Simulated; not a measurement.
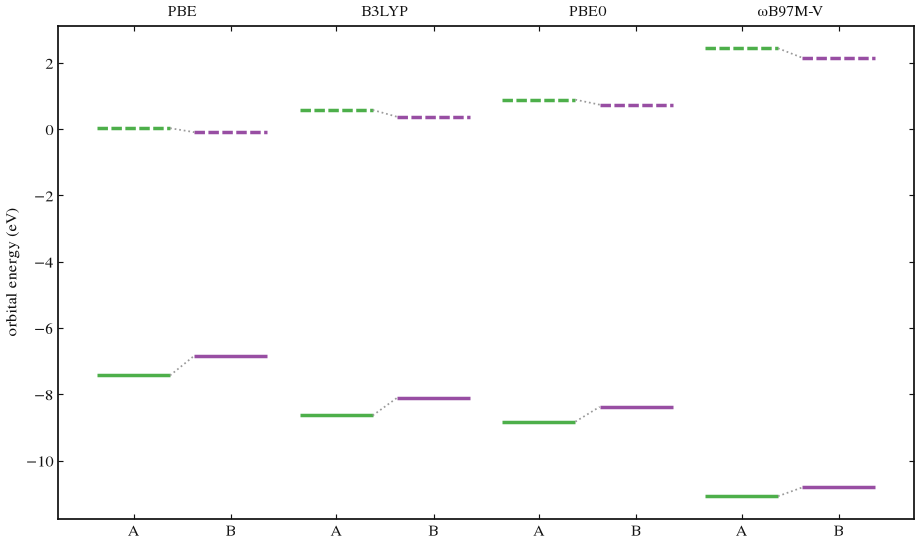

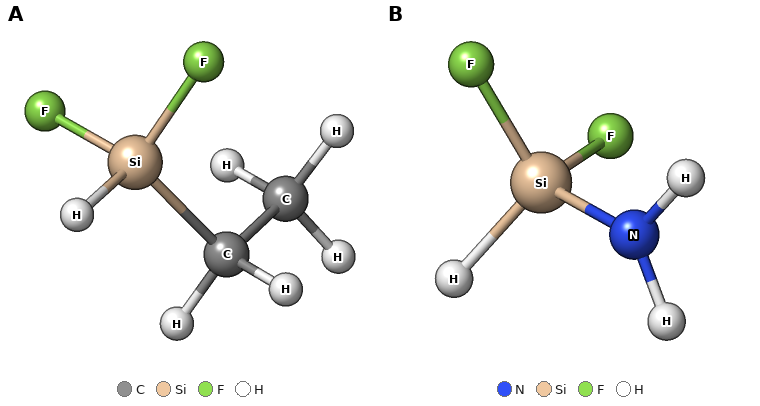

One change: A, C₂H₆F₂Si (SMILES CC[SiH](F)F), becomes B, SiNH₃F₂ (SMILES N[SiH](F)F). C₂H₅ on Si is replaced by NH₂. HOMO (solid) and LUMO (dashed) computed in def2-TZVPP at PBE0-D4/def2-TZVP geometries, both minima by their frequencies, gas phase. Empty levels above zero depend strongly on the basis.

What does the change do to HOMO and LUMO?

Answer. PBE: the HOMO rises by 0.60 eV, the LUMO falls by 0.12 eV, and the separation goes from 7.46 to 6.74 eV. B3LYP: the HOMO rises by 0.53 eV, the LUMO falls by 0.21 eV, and the separation goes from 9.22 to 8.48 eV. PBE0: the HOMO rises by 0.45 eV, the LUMO falls by 0.15 eV, and the separation goes from 9.72 to 9.12 eV. ωB97M-V: the HOMO rises by 0.27 eV, the LUMO falls by 0.29 eV, and the separation goes from 13.52 to 12.96 eV.

Do the functionals agree on the effect?

Answer. They agree on the direction for both levels; the HOMO shift lies between 0.27 and 0.60 eV and the LUMO shift between −0.29 and −0.12 eV, while the separations themselves differ by up to 6.2 eV between functionals.

Caveats: one conformer of each flexible molecule.
